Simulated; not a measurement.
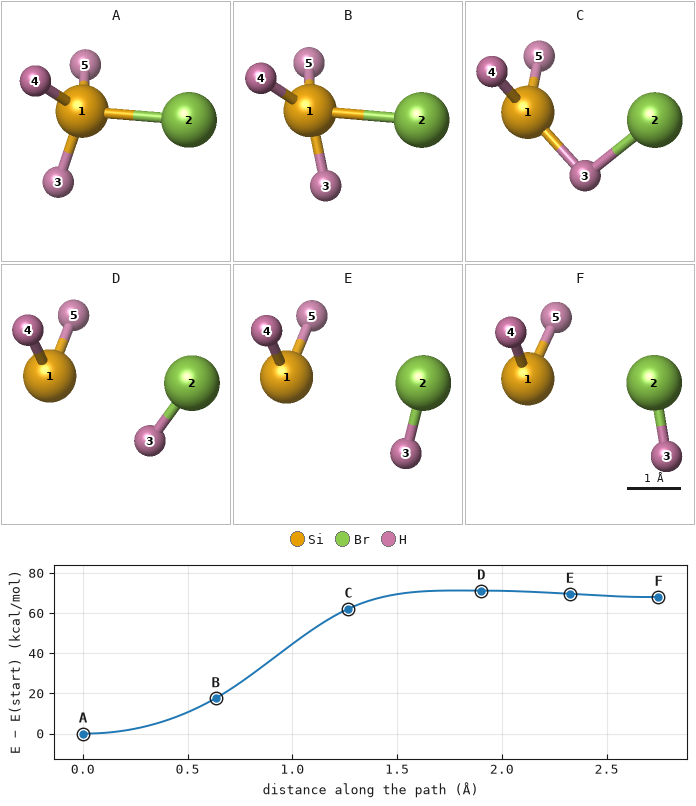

NEB run on SiH3Br. Images are numbered from 0 (start) to 5 (end). Frames A to F are images 0, 1, 2, 3, 4, 5. A ball-and-stick model, seen at a tilt.

Theory: RKS B3LYP-D4/def2-TZVP.

The input:
```yaml
crystal:
  periodic: [false, false, false]
  atoms:
    - {symbol: Si, position_ang: [0.041862, 0.158001, 0.003045]}
    - {symbol: Br, position_ang: [-0.526445, -1.986876, -0.038343]}
    - {symbol: H, position_ang: [-0.323160, 0.763184, -1.298093]}
    - {symbol: H, position_ang: [-0.694826, 0.815430, 1.106403]}
    - {symbol: H, position_ang: [1.502569, 0.250161, 0.226989]}
basis:
  gaussian: {orbitals: def2-TZVP}
hamiltonian: {xc: {name: B3LYP}, dispersion: d4}
neb:
  images: 4
  climbing: true
  max_iterations: 40
  initial_path: idpp
  f_tol: 0.02
  final_atoms:
    - {symbol: Si, position_ang: [0.375586, 1.076258, 0.222534]}
    - {symbol: Br, position_ang: [-0.549776, -1.253241, -0.559354]}
    - {symbol: H, position_ang: [-0.986041, -0.893950, -1.869356]}
    - {symbol: H, position_ang: [-0.413645, 0.799751, 1.496251]}
    - {symbol: H, position_ang: [1.573876, 0.271083, 0.709925]}
```

Command:
```bash
dft run in.yaml --threads 2 --pin off --events-out ev --progress --plain --max-ram 4352MiB
```

### Read off the barrier and say what moves.

A hydrogen atom shifts from one atom to another. Breaking: Si1–H3 (1.48 → 2.37 at the top → 3.18 Å). Forming: Br2–H3 (3.03 → 1.45 at the top → 1.43 Å). Forward barrier 71.2 kcal/mol, backward barrier 3.2 kcal/mol, with image 3 at the top; the reaction energy is +68.1 kcal/mol. The band converged in 12 iterations. The largest component of the band force went from 3.4 to 0.0089 eV/Å. The climbing image converged on the top of the path. Its curvatures weren't checked. The largest force component is 0.28 eV/Å at the start and 0.22 eV/Å at the end; unless such forces sit on atoms held in place, that end is no minimum, and the barrier measured from it can be far off.

Cost: 71 s on 2 threads of Intel Xeon 6975P-C, with other jobs on the host.
